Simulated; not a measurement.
# Bands of 1T-HgI₂ monolayer along high-symmetry lines

1T-HgI₂ monolayer; a = 4.285 Å in the plane. The plot shows bands taken from a PBE calculation by the program (a plane-wave cutoff of 420 eV and 18 × 18 × 1 k-points). Zero is the top of the valence band.

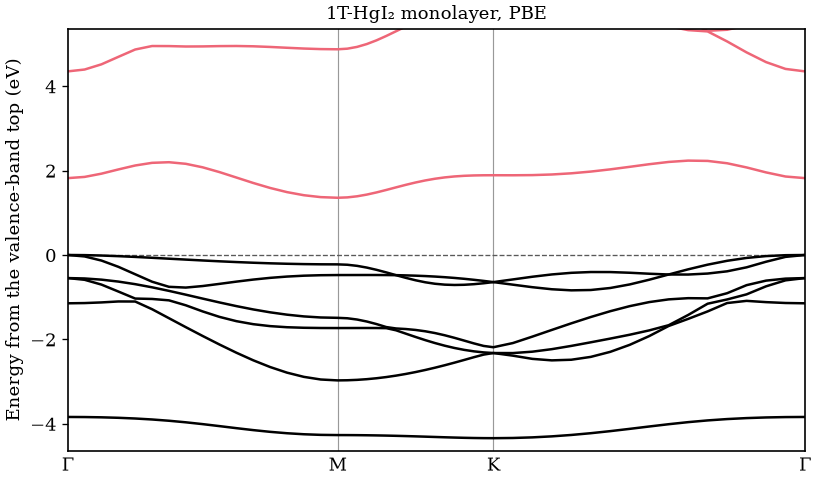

Along this path the valence-band top lies at Γ and the conduction-band bottom at M. That makes an indirect gap of 1.36 eV. Vertical transitions start at 1.58 eV, at M. The uppermost set of filled bands, five in number, spans 3.0 eV on these lines. A gap of 0.9 eV parts them from the next set. Gaps from PBE tend to fall short of measured ones, often by a third or more. Spin–orbit coupling is left out.

Cost of the run (SCF, bands and DOS, PBE-D3(BJ), HgI2, 3 atoms, k-mesh 18×18×1, cutoff 420 eV): 9.9 s of wall time on 2 threads of AMD EPYC 9R45 (Zen 5), shared host.
